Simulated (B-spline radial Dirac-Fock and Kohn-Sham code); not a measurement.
Bk²¹⁺, configuration [Xe] 4f14 5d8. The calculation used the impulse approximation on Dirac–Fock orbitals (average of configuration) (a B-spline radial atomic code). Open shells are averaged over j.

A figure with this caption is to be made: «Compton profiles of the subshells 1s1/2, 4f7/2, 5d3/2 and 5d5/2, per electron.» What will it show?

1s1/2: J(0) = 0.00682, half width 59 a.u., ⟨p⟩ = 124 a.u.; 4f7/2: J(0) = 0.0429, half width 11 a.u., ⟨p⟩ = 13.7 a.u.; 5d3/2: J(0) = 0.114, half width 3.9 a.u., ⟨p⟩ = 6.47 a.u.; 5d5/2: J(0) = 0.117, half width 3.8 a.u., ⟨p⟩ = 6.30 a.u. Of these the tallest at pz = 0 is 5d5/2.

The result:

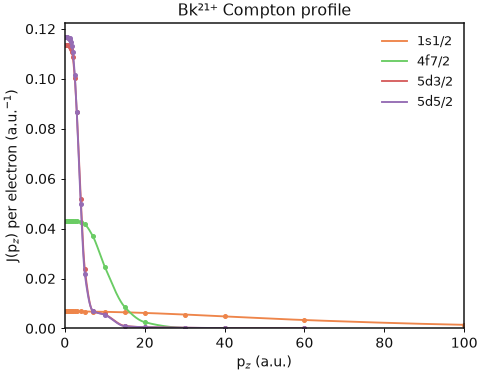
